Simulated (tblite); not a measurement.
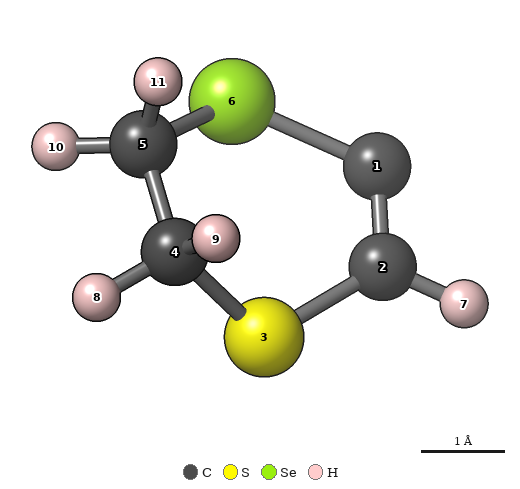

Starting structure of C₄H₅SSe (multiplicity 2). The picture is a ball-and-stick view, seen at a tilt.

These are results of GFN2-xTB geometry optimisation, gas phase in tblite 0.8.0, not measurements.

```xyz
11

C     1.7032    1.4713   -0.1115
C     2.0670    0.2214   -0.3169
S     0.8955   -1.0316   -0.7982
C    -0.6520   -0.9295    0.0906
C    -1.3165    0.3960    0.1530
Se   -0.1727    1.8592   -0.3889
H     3.1205   -0.0062   -0.1577
H    -1.3883   -1.6335   -0.3770
H    -0.4589   -1.3052    1.1426
H    -2.2224    0.3868   -0.4832
H    -1.5701    0.5740    1.2213
```

Predict the outcome.

Over 57 geometry steps the energy falls by 78.9 kJ/mol. H9 moves most after the best rigid fit: 0.55 Å. By element the largest moves are H 0.55 Å, Se 0.50 Å, S 0.34 Å, C 0.29 Å. Near-neighbour distances that change, for instance: S3–Se6 3.109 → 3.425 Å, C1–Se6 1.936 → 1.813 Å, C5–Se6 1.935 → 2.014 Å, S3–C4 1.787 → 1.838 Å. Bond angles that change, for instance: C2–S3–C4 113.3° → 95.6°, C2–C1–Se6 115.8° → 132.0°, C1–Se6–C5 112.4° → 101.5°. The run took 0.33 s on 1 thread of Arm Neoverse V1, on a shared host.

History of the run:

| step | E − E(0), kJ/mol |
| --- | --- |
| 0 | 0.00 |
| 1 | -25.17 |
| 2 | -43.75 |
| 3 | -50.45 |
| 4 | -56.36 |
| 5 | -59.98 |
| 6 | -62.42 |
| 7 | -64.01 |
| 8 | -65.11 |
| 9 | -65.82 |
| 10 | -66.32 |
| 12 | -67.35 |
| 15 | -68.83 |
| 17 | -69.89 |
| 20 | -70.93 |
| 22 | -71.93 |
| 25 | -72.73 |
| 27 | -73.04 |
| 30 | -73.36 |
| 32 | -73.63 |
| 35 | -74.16 |
| 37 | -75.20 |
| 40 | -76.85 |
| 42 | -77.90 |
| 45 | -78.37 |
| 47 | -78.62 |
| 50 | -78.86 |
| 52 | -78.89 |
| 55 | -78.91 |
| 57 | -78.91 |

The structure at the end:

```xyz
11

C     1.4980    1.3119    0.0119
C     1.9168    0.1273   -0.3530
S     0.7677   -1.0307   -1.1114
C    -0.5271   -0.8721    0.1836
C    -1.3238    0.4025    0.1076
Se   -0.1592    2.0457    0.0743
H     2.9243   -0.2380   -0.2732
H    -1.1789   -1.7327    0.0287
H    -0.0220   -0.9678    1.1465
H    -1.9080    0.4570   -0.8125
H    -1.9826    0.4998    0.9715
```

After the run, drawn alike:

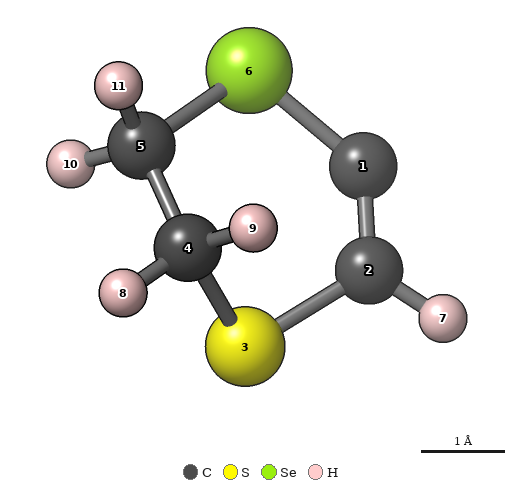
